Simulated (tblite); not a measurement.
## Geometry relaxation, with input and output: C4H8AlBO

C4H8AlBO, computed with GFN2-xTB geometry optimisation, gas phase (tblite 0.8.0).

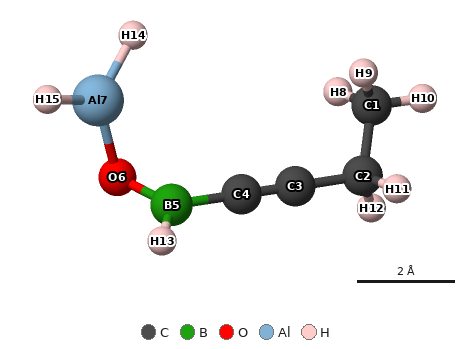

Fig. 1: The structure as given in the input (ball-and-stick view, seen at a tilt; atoms are numbered from 1 in the order of the input). Sticks mark near contacts.

The input:
```
{"job": {"xc": "GFN2-xTB", "basis": "xTB", "kind": "relax"}, "charge": 0, "multiplicity": 1}
C     -2.457100     0.956400     0.226300
C     -2.228800    -0.418900    -0.374700
C     -0.782600    -0.743400    -0.359500
C      0.384700    -0.990000    -0.368700
B      1.886100    -1.321200    -0.346400
O      2.689400    -1.034400     0.828600
Al     3.483200     0.600600     0.508300
H     -2.098200     1.003600     1.281700
H     -1.934700     1.730600    -0.370500
H     -3.557700     1.180600     0.222100
H     -2.604000    -0.455100    -1.410600
H     -2.768900    -1.188800     0.236100
H      2.349600    -1.929900    -1.240600
H      2.737500     1.940100     0.938000
H      4.897000     0.677700    -0.217100
```

The first line tells a small driver script what to run in tblite; the rest is the geometry in Å.

Machine: 1 CPU thread, shared host.

Launch command:
```bash
OMP_NUM_THREADS=1 python <driver script> task.json out
```

Output:
```
step      E/eV     max force
  0    -517.77708    3.804
  1    -517.99526    5.194
  2    -518.31165    1.751
  3    -518.40634    1.061
  4    -518.49102    0.808
  5    -518.52941    0.493
  6    -518.55032    0.449
  7    -518.56954    0.456
  8    -518.59932    0.479
  9    -518.62998    0.508
 10    -518.65786    0.400
 11    -518.69064    0.464
 12    -518.72893    0.635
 13    -518.76688    0.618
 14    -518.80722    0.635
 15    -518.85456    0.515
 16    -518.89957    0.593
 17    -518.92670    0.431
 18    -518.94111    0.515
 19    -518.94640    0.344
 20    -518.95517    0.272
 21    -518.95976    0.154
 22    -518.96501    0.131
 23    -518.96690    0.156
 24    -518.96970    0.137
 25    -518.97226    0.125
 26    -518.97553    0.124
 27    -518.97831    0.159
 28    -518.98089    0.153
 29    -518.98319    0.113
 30    -518.98510    0.115
 31    -518.98641    0.095
 32    -518.98730    0.077
 33    -518.98809    0.066
 34    -518.98920    0.077
 35    -518.99064    0.081
 36    -518.99184    0.067
 37    -518.99248    0.066
 38    -518.99286    0.052
 39    -518.99323    0.055
 40    -518.99361    0.050
 41    -518.99387    0.034
 42    -518.99401    0.030
 43    -518.99414    0.030
 44    -518.99433    0.043
 45    -518.99456    0.041
 46    -518.99472    0.025
 47    -518.99479    0.021
 48    -518.99484    0.020
 49    -518.99492    0.026
 50    -518.99504    0.033
 51    -518.99515    0.025
 52    -518.99522    0.018
 53    -518.99526    0.016
 54    -518.99530    0.019
 55    -518.99536    0.023
 56    -518.99542    0.021
 57    -518.99548    0.022
 58    -518.99554    0.025
 59    -518.99562    0.028
 60    -518.99571    0.031
 61    -518.99578    0.021
 62    -518.99583    0.018
 63    -518.99589    0.021
 64    -518.99595    0.022
 65    -518.99602    0.019
 66    -518.99607    0.023
 67    -518.99612    0.053
 68    -518.99619    0.041
 69    -518.99629    0.045
 70    -518.99668    0.040
 71    -518.99678    0.024
 72    -518.99688    0.025
 73    -518.99694    0.022
 74    -518.99702    0.024
 75    -518.99707    0.016
 76    -518.99711    0.017
 77    -518.99714    0.016
 78    -518.99718    0.021
 79    -518.99721    0.018
 80    -518.99723    0.011
 81    -518.99725    0.012
 82    -518.99727    0.012
 83    -518.99730    0.018
 84    -518.99735    0.020
 85    -518.99740    0.024
 86    -518.99745    0.028
 87    -518.99750    0.029
 88    -518.99756    0.026
 89    -518.99765    0.029
 90    -518.99776    0.023
 91    -518.99783    0.013
 92    -518.99787    0.013
 93    -518.99789    0.010
 94    -518.99790    0.010
 95    -518.99792    0.009
 96    -518.99793    0.007
 97    -518.99794    0.009
 98    -518.99795    0.009
 99    -518.99796    0.007
100    -518.99797    0.008
101    -518.99798    0.007
102    -518.99799    0.007
103    -518.99800    0.008
104    -518.99801    0.009
105    -518.99802    0.010
106    -518.99804    0.013
107    -518.99806    0.014
108    -518.99808    0.012
109    -518.99810    0.010
110    -518.99812    0.009
111    -518.99813    0.011
112    -518.99815    0.012
113    -518.99817    0.011
114    -518.99818    0.008
115    -518.99820    0.008
116    -518.99821    0.009
117    -518.99821    0.008
118    -518.99822    0.006
119    -518.99823    0.005
120    -518.99823    0.003
121    -518.97162    1.689
122    -518.94236    3.275
123    -518.99311    0.202
124    -518.99490    0.161
125    -518.99697    0.117
126    -518.99740    0.065
127    -518.99766    0.040
128    -518.99778    0.030
129    -518.99783    0.019
130    -518.99787    0.019
131    -518.99790    0.024
132    -518.99793    0.016
133    -518.99794    0.013
134    -518.99795    0.010
135    -518.99796    0.015
136    -518.99797    0.013
137    -518.99797    0.005
138    -518.99797    0.004
139    -518.99798    0.005
140    -518.99798    0.003
141    -518.99798    0.003
```

Trajectory as extended XYZ (Å, eV, eV/Å), 12 frames, from step=0 to step=141:
```
15
Properties=species:S:1:pos:R:3:forces:R:3 step=0 energy=-517.77708
C    -2.4571    0.9564    0.2263   -0.5870   0.7260   0.4000
C    -2.2288   -0.4189   -0.3747    0.6620  -0.7500   0.2850
C    -0.7826   -0.7434   -0.3595   -2.5590   0.4370  -0.1030
C     0.3847   -0.9900   -0.3687    2.2490  -0.3710   0.1040
B     1.8861   -1.3212   -0.3464    0.2950  -0.0470   1.9050
O     2.6894   -1.0344    0.8286   -0.1500   2.4250  -2.9270
Al    3.4832    0.6006    0.5083   -0.6570  -1.7660   0.8470
H    -2.0982    1.0036    1.2817   -0.2300  -0.0230  -0.8560
H    -1.9347    1.7306   -0.3705   -0.3140  -0.4150   0.4280
H    -3.5577    1.1806    0.2221    0.9890  -0.0890   0.0290
H    -2.6040   -0.4551   -1.4106    0.1380  -0.0550   0.3100
H    -2.7689   -1.1888    0.2361    0.4130   0.4760  -0.5080
H     2.3496   -1.9299   -1.2406    0.0590   0.0450   0.0500
H     2.7375    1.9401    0.9380    0.2480  -0.5330  -0.2040
H     4.8970    0.6777   -0.2171   -0.5560  -0.0590   0.2400
15
Properties=species:S:1:pos:R:3:forces:R:3 step=12 energy=-518.72893
C    -2.4594    0.9647    0.2269   -0.2640   0.2430   0.1600
C    -2.2196   -0.4122   -0.3665    0.2750  -0.5110   0.0800
C    -0.8141   -0.7704   -0.3342   -0.3380   0.0200  -0.0470
C     0.3315   -1.1404   -0.2941    0.3410   0.0170  -0.1840
B     1.8208   -1.3774   -0.4058    0.0710  -0.0430   0.3780
O     2.6573   -0.6388    0.3651   -0.2330  -0.3540  -0.4730
Al    3.5750    0.7001    0.6160   -0.0380   0.2460  -0.4250
H    -2.0964    1.0102    1.2550   -0.0550  -0.0330  -0.1010
H    -1.9436    1.7360   -0.3443   -0.0260  -0.0860  -0.0160
H    -3.5310    1.1843    0.2227    0.1680   0.0300   0.0290
H    -2.5602   -0.4664   -1.4070   -0.0770   0.0410   0.1190
H    -2.7319   -1.1948    0.2187   -0.1180   0.2810  -0.1690
H     2.2457   -2.1588   -1.1830    0.0000   0.0280   0.1260
H     2.7534    1.9451    1.0785    0.4530  -0.1200   0.0960
H     4.9682    0.6266   -0.0949   -0.1580   0.2430   0.4260
15
Properties=species:S:1:pos:R:3:forces:R:3 step=25 energy=-518.97226
C    -2.4637    0.9584    0.2353    0.0160   0.0290   0.0230
C    -2.2466   -0.4377   -0.3455   -0.0450   0.0160  -0.0090
C    -0.8592   -0.8386   -0.3207    0.0690  -0.0040  -0.0320
C     0.2990   -1.1805   -0.3365    0.0010   0.0220  -0.1230
B     1.7838   -1.4230   -0.4920    0.0410  -0.0240   0.0480
O     2.6412   -0.4732   -0.0592    0.0500   0.0670   0.0530
Al    3.5735    0.7820    0.4888    0.0210   0.0410  -0.0290
H    -2.1007    1.0117    1.2569    0.0170  -0.0350   0.0780
H    -1.9348    1.7075   -0.3471    0.0360   0.0020  -0.0570
H    -3.5231    1.1992    0.2301   -0.0540   0.0290  -0.0010
H    -2.5802   -0.4579   -1.3866   -0.0580  -0.0230  -0.0420
H    -2.8356   -1.1684    0.2119   -0.0530  -0.0600   0.0480
H     2.2040   -2.3941   -1.0165   -0.0560   0.0340   0.0520
H     2.9679    1.9691    1.2557   -0.0520  -0.0540   0.0030
H     5.0700    0.7534    0.1786    0.0670  -0.0410  -0.0140
15
Properties=species:S:1:pos:R:3:forces:R:3 step=38 energy=-518.99286
C    -2.4614    0.9459    0.2387    0.0070  -0.0120  -0.0040
C    -2.2774   -0.4536   -0.3541   -0.0180   0.0280   0.0040
C    -0.8798   -0.8266   -0.3962   -0.0110   0.0300   0.0030
C     0.2954   -1.1012   -0.4343   -0.0330  -0.0170  -0.0170
B     1.7802   -1.3816   -0.4883    0.0080   0.0060  -0.0050
O     2.6454   -0.4326   -0.0717    0.0490  -0.0180   0.0010
Al    3.6219    0.7855    0.4766    0.0060   0.0110   0.0170
H    -2.0951    0.9774    1.2625    0.0020  -0.0150  -0.0120
H    -1.9049    1.6767   -0.3446   -0.0200  -0.0020   0.0060
H    -3.5140    1.2235    0.2374    0.0190  -0.0150  -0.0110
H    -2.6700   -0.4810   -1.3759   -0.0240  -0.0090   0.0240
H    -2.8256   -1.1905    0.2412    0.0020   0.0070  -0.0150
H     2.1839   -2.4095   -0.8988    0.0150  -0.0120   0.0040
H     2.9650    1.9260    1.2654    0.0320   0.0260   0.0070
H     5.1320    0.7497    0.1952   -0.0340  -0.0090  -0.0030
15
Properties=species:S:1:pos:R:3:forces:R:3 step=51 energy=-518.99515
C    -2.4643    0.9434    0.2385    0.0000  -0.0150  -0.0080
C    -2.2807   -0.4534   -0.3589   -0.0120   0.0050  -0.0020
C    -0.8814   -0.8171   -0.4203    0.0060   0.0110   0.0090
C     0.2942   -1.0899   -0.4627   -0.0010   0.0000   0.0050
B     1.7797   -1.3780   -0.4881    0.0190   0.0120   0.0080
O     2.6492   -0.4369   -0.0583   -0.0090   0.0160   0.0050
Al    3.6212    0.7878    0.4879    0.0140  -0.0150  -0.0150
H    -2.0929    0.9692    1.2606    0.0010   0.0030  -0.0130
H    -1.9133    1.6782   -0.3447   -0.0140  -0.0010   0.0060
H    -3.5174    1.2169    0.2422    0.0050  -0.0030   0.0020
H    -2.6948   -0.4877   -1.3714   -0.0050   0.0080  -0.0020
H    -2.8127   -1.1938    0.2462   -0.0030  -0.0050   0.0010
H     2.1837   -2.4141   -0.8779    0.0070  -0.0060  -0.0020
H     3.0004    1.9504    1.2751    0.0020   0.0000   0.0050
H     5.1247    0.7329    0.1850   -0.0110  -0.0090   0.0000
15
Properties=species:S:1:pos:R:3:forces:R:3 step=64 energy=-518.99595
C    -2.4748    0.9401    0.2368   -0.0030   0.0020   0.0000
C    -2.2845   -0.4537   -0.3636    0.0070  -0.0110  -0.0030
C    -0.8830   -0.8114   -0.4248    0.0040   0.0020   0.0070
C     0.2920   -1.0879   -0.4638    0.0030   0.0050   0.0030
B     1.7799   -1.3687   -0.4821   -0.0080  -0.0040  -0.0070
O     2.6414   -0.4197   -0.0564    0.0050  -0.0060   0.0040
Al    3.6337    0.7877    0.4877   -0.0090   0.0160   0.0130
H    -2.0882    0.9705    1.2529    0.0040   0.0010  -0.0030
H    -1.9420    1.6813   -0.3545   -0.0030   0.0050   0.0020
H    -3.5303    1.2027    0.2573   -0.0030  -0.0080  -0.0010
H    -2.6993   -0.4862   -1.3758   -0.0020  -0.0020  -0.0040
H    -2.8113   -1.1990    0.2401   -0.0070   0.0000  -0.0020
H     2.1959   -2.4043   -0.8625   -0.0200   0.0040   0.0010
H     3.0345    1.9555    1.2869    0.0140  -0.0120  -0.0090
H     5.1315    0.7010    0.1749    0.0180   0.0070   0.0000
15
Properties=species:S:1:pos:R:3:forces:R:3 step=76 energy=-518.99711
C    -2.4987    0.9318    0.2314   -0.0090   0.0000   0.0000
C    -2.2945   -0.4576   -0.3746    0.0010   0.0060   0.0020
C    -0.8895   -0.8010   -0.4248    0.0080  -0.0020   0.0000
C     0.2905   -1.0570   -0.4496    0.0010  -0.0040   0.0030
B     1.7760   -1.3471   -0.4649    0.0110   0.0090  -0.0100
O     2.6517   -0.4102   -0.0401    0.0060   0.0020   0.0050
Al    3.6737    0.7794    0.4909    0.0000   0.0000  -0.0030
H    -2.0797    0.9697    1.2344   -0.0100   0.0070  -0.0010
H    -2.0037    1.6873   -0.3748    0.0010  -0.0060   0.0020
H    -3.5592    1.1671    0.2854   -0.0110   0.0070   0.0020
H    -2.7023   -0.4904   -1.3897    0.0000  -0.0010   0.0060
H    -2.8204   -1.2079    0.2241    0.0080  -0.0040  -0.0070
H     2.1766   -2.3871   -0.8493   -0.0040  -0.0060   0.0020
H     3.1068    1.9579    1.2958    0.0030  -0.0070  -0.0020
H     5.1683    0.6731    0.1590   -0.0060  -0.0010   0.0020
15
Properties=species:S:1:pos:R:3:forces:R:3 step=89 energy=-518.99765
C    -2.5248    0.9295    0.2296   -0.0080   0.0080   0.0010
C    -2.2940   -0.4563   -0.3747    0.0100  -0.0070  -0.0020
C    -0.8846   -0.7826   -0.4222    0.0010   0.0050   0.0040
C     0.2964   -1.0344   -0.4443    0.0120  -0.0090   0.0000
B     1.7801   -1.3359   -0.4599   -0.0050  -0.0060  -0.0170
O     2.6664   -0.4074   -0.0403   -0.0100  -0.0080   0.0030
Al    3.6990    0.7722    0.4903    0.0220  -0.0130  -0.0130
H    -2.1072    0.9819    1.2324   -0.0060  -0.0150   0.0040
H    -2.0450    1.6928   -0.3787    0.0060  -0.0010  -0.0070
H    -3.5895    1.1454    0.2827   -0.0100  -0.0010   0.0000
H    -2.6983   -0.4945   -1.3908   -0.0010   0.0010  -0.0060
H    -2.8079   -1.2192    0.2185   -0.0060   0.0140   0.0120
H     2.1674   -2.3833   -0.8405   -0.0030   0.0110   0.0070
H     3.1483    1.9500    1.3032   -0.0050   0.0150   0.0110
H     5.1894    0.6499    0.1478    0.0010   0.0050   0.0030
15
Properties=species:S:1:pos:R:3:forces:R:3 step=102 energy=-518.99799
C    -2.5403    0.9304    0.2278    0.0020  -0.0030  -0.0030
C    -2.2922   -0.4545   -0.3725   -0.0010   0.0010   0.0020
C    -0.8804   -0.7718   -0.4162   -0.0020  -0.0010  -0.0010
C     0.3000   -1.0264   -0.4431   -0.0010   0.0000   0.0030
B     1.7825   -1.3324   -0.4615    0.0010   0.0020   0.0010
O     2.6738   -0.4087   -0.0415    0.0010   0.0030   0.0000
Al    3.7141    0.7653    0.4877   -0.0020   0.0020   0.0010
H    -2.1347    0.9833    1.2357   -0.0060   0.0010  -0.0040
H    -2.0598    1.6976   -0.3752    0.0030  -0.0050   0.0020
H    -3.6078    1.1373    0.2692    0.0050  -0.0020  -0.0020
H    -2.6927   -0.5009   -1.3902   -0.0010   0.0040   0.0040
H    -2.8024   -1.2177    0.2236   -0.0010   0.0000   0.0000
H     2.1653   -2.3816   -0.8402   -0.0020   0.0000  -0.0020
H     3.1662    1.9426    1.3059    0.0010   0.0010   0.0020
H     5.2041    0.6454    0.1437    0.0030  -0.0030  -0.0030
15
Properties=species:S:1:pos:R:3:forces:R:3 step=115 energy=-518.99820
C    -2.5512    0.9271    0.2247   -0.0010   0.0020  -0.0020
C    -2.2967   -0.4586   -0.3700    0.0030  -0.0050   0.0010
C    -0.8837   -0.7716   -0.4097    0.0020   0.0050  -0.0010
C     0.2987   -1.0174   -0.4339    0.0020  -0.0020  -0.0010
B     1.7821   -1.3208   -0.4592   -0.0040   0.0020   0.0020
O     2.6762   -0.3999   -0.0385    0.0000  -0.0010  -0.0010
Al    3.7309    0.7627    0.4879   -0.0010   0.0030  -0.0010
H    -2.1639    0.9817    1.2394    0.0000  -0.0010  -0.0010
H    -2.0586    1.6915   -0.3717    0.0070   0.0040  -0.0010
H    -3.6186    1.1364    0.2460   -0.0040   0.0010   0.0040
H    -2.6951   -0.5072   -1.3883    0.0050  -0.0050  -0.0010
H    -2.8066   -1.2216    0.2262   -0.0020  -0.0030   0.0010
H     2.1633   -2.3676   -0.8469   -0.0050   0.0040   0.0010
H     3.2014    1.9419    1.3152   -0.0030   0.0000   0.0030
H     5.2173    0.6315    0.1318    0.0010  -0.0040  -0.0020
15
Properties=species:S:1:pos:R:3:forces:R:3 step=128 energy=-518.99778
C    -2.5496    0.9238    0.2291    0.0080   0.0000   0.0010
C    -2.2984   -0.4626   -0.3657    0.0010   0.0040  -0.0130
C    -0.8851   -0.7724   -0.4119    0.0290  -0.0040   0.0060
C     0.2990   -1.0104   -0.4417   -0.0240   0.0080   0.0060
B     1.7827   -1.3109   -0.4701   -0.0130  -0.0080   0.0040
O     2.6777   -0.3937   -0.0442   -0.0160  -0.0150  -0.0130
Al    3.7323    0.7656    0.4881   -0.0110  -0.0100  -0.0010
H    -2.1600    0.9775    1.2431    0.0000  -0.0030   0.0000
H    -2.0549    1.6869   -0.3677   -0.0050  -0.0020   0.0020
H    -3.6162    1.1355    0.2533   -0.0070   0.0040  -0.0020
H    -2.6993   -0.5123   -1.3830   -0.0020   0.0010   0.0000
H    -2.8069   -1.2257    0.2318    0.0070  -0.0010   0.0040
H     2.1597   -2.3567   -0.8634    0.0120   0.0010  -0.0040
H     3.1745    2.0723    1.0669    0.0130   0.0130   0.0050
H     5.2380    0.4926    0.3862    0.0080   0.0120   0.0040
15
Properties=species:S:1:pos:R:3:forces:R:3 step=141 energy=-518.99798
C    -2.5502    0.9243    0.2288    0.0000   0.0020   0.0010
C    -2.2981   -0.4617   -0.3665   -0.0010   0.0000   0.0000
C    -0.8848   -0.7716   -0.4113    0.0000  -0.0010   0.0010
C     0.2981   -1.0138   -0.4395    0.0000   0.0000   0.0010
B     1.7816   -1.3142   -0.4702    0.0010  -0.0010   0.0000
O     2.6758   -0.3953   -0.0457    0.0000   0.0010   0.0010
Al    3.7302    0.7645    0.4877    0.0000   0.0000   0.0000
H    -2.1608    0.9770    1.2429    0.0000   0.0010   0.0020
H    -2.0562    1.6880   -0.3674    0.0000   0.0020  -0.0010
H    -3.6171    1.1361    0.2531   -0.0010  -0.0020  -0.0010
H    -2.6997   -0.5121   -1.3833    0.0010   0.0010  -0.0020
H    -2.8049   -1.2250    0.2321    0.0000  -0.0010   0.0010
H     2.1617   -2.3580   -0.8658    0.0020   0.0000  -0.0020
H     3.1801    2.0748    1.0681    0.0000   0.0000   0.0000
H     5.2376    0.4967    0.3877   -0.0010  -0.0010  -0.0010
```

Summary:

```csv
quantity,value
outcome,converged
total energy,−518.9980 eV
peak memory,0.18 GiB
```

Run time: the GFN2-xTB geometry optimisation behind this (15 atoms in its input) took 0.25 s on one thread of AMD EPYC. The machine was shared with other jobs.
